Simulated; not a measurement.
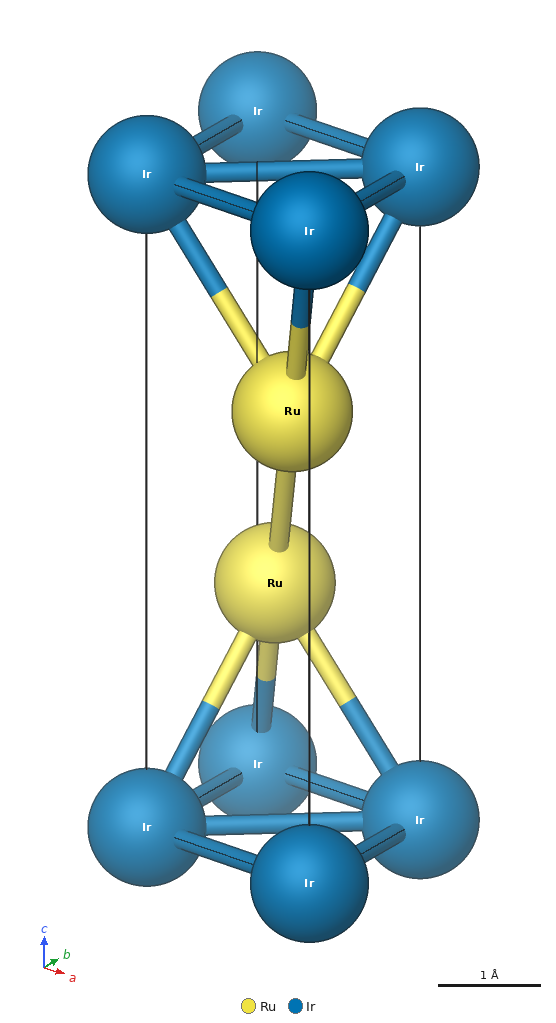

Figure: ball-and-stick view slightly off an axis. The lines enclose the conventional unit cell; boundary atoms appear with their images. Cell: a = 2.71 Å, b = 2.71 Å, c = 6.64 Å, α = 90.00°, β = 90.00°, γ = 120.00°.

The structure was taken from a structure type filled with these elements by a generator (whether the compound takes this form wasn't checked). Earlier steps of the study, as a rule a relaxation of our own, may have changed the cell and positions, so they can lie some per cent off the listed ones. It was the input of a calculation with the program.

Q: Describe the crystal.

A: Composition: IrRu2. Space group P-3m1 (No. 164), lattice primitive hexagonal. It has 3 atoms to the cell (1 Ir, 2 Ru). The neighbours of Ru are nine Ru and three Ir in a cuboctahedral arrangement (about 2.7 Å to Ru, 2.7 Å to Ir). Ir is surrounded by six Ru and six Ir in a cuboctahedral arrangement (about 2.7 Å to Ru, 2.7 Å to Ir). The bonds build a three-dimensional framework.

Method used: DFT LDA, scalar-relativistic, plane waves, PAW. It ran with an energy cutoff of 420 eV, k-grid 18×18×8, Gaussian smearing of 0.1 eV, no spin polarisation.

Q: Is it conducting or gapped at this level?

A: A metal: bands cross the Fermi level.

Q: List the Bader charges.

A: Ir -0.19 e; Ru +0.10 e.

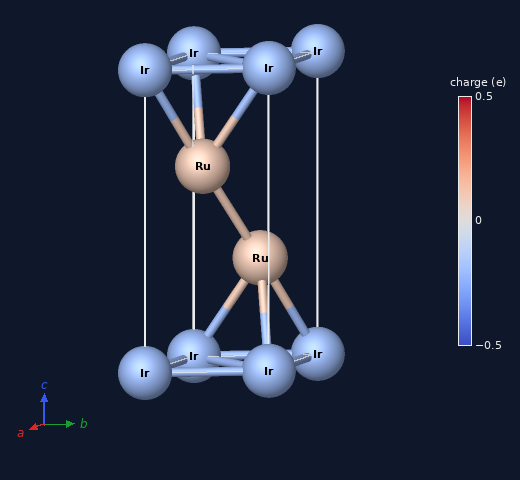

The atoms coloured by those charges. The run's cell of 3 atoms is drawn.

Q: Do the forces and the stress vanish for this geometry?

A: No. The largest force is 0.05 eV/Å, on Ru. The pressure is -16.5 GPa, so the cell would contract.

Run time: the LDA single point behind this (3 atoms in its input) needed 35 s of wall time on one thread of Intel Xeon Gold 6455B (Sapphire Rapids), with a peak memory of 0.68 GiB. The command was `dft run input.yaml --threads 1 --pin off --max-ram 2560MiB --backend cpu --events-out ev --progress --plain --runs-dir out`. The host was shared, and the program was a development build.
